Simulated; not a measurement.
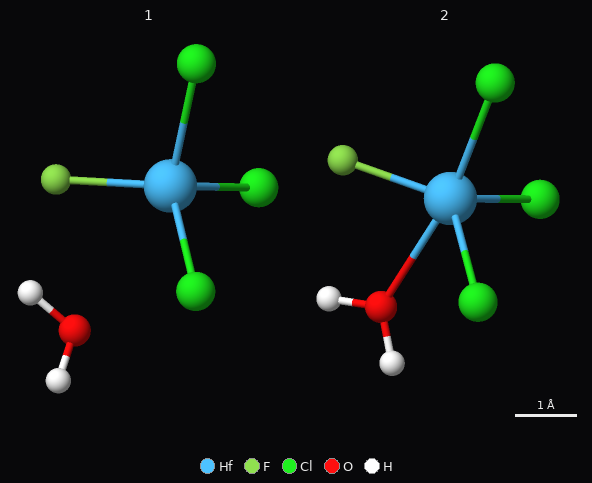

Two geometries of HfH$_{2}$OCl$_{3}$F, drawn at one scale. One is the start of a relaxation, the other its converged end. Style: ball-and-stick. Shown from a free direction.

All numbers below come from RHF/def2-SVP. Settings: no spin polarisation; force threshold 0.03 eV/Å; at most 50 steps.

Which geometry has the lower energy?

Structure 2 is the relaxed one. The run was meant to prepare an end point of a later path (reaction) calculation, from a guessed geometry; whether the relaxed structure still is that end point isn't judged here. An H atom moves most after the best rigid fit: 0.70 Å. By element the largest moves are H 0.70 Å, O 0.60 Å, Hf 0.36 Å, F 0.35 Å, Cl 0.34 Å. Some distances before and after: Hf–O 3.255 → 2.347 Å, H–Hf 3.890 → 3.028 Å, H–Hf 3.229 → 2.943 Å, Cl–Hf 2.363 → 2.402 Å. New bonds form, among them: Hf–O (3.25 → 2.35 Å). Among the angles between lasting bonds that change: F–Hf–Cl 112.0° → 123.0°, F–Hf–Cl 104.5° → 97.3°, Cl–Hf–Cl 106.2° → 99.6°. The energy falls by 0.612 eV in 8 accepted moves (10 points after the start). The largest force component goes from 1.1 to 0.0084 eV/Å. The line search rejected the trial steps at points 6, 8 of the run, counted from 0. The run took 51 s on 2 threads of Arm Neoverse N1, on a shared host, peak memory 0.31 GiB.

Limits of the set-up: Hartree-Fock leaves out electron correlation.
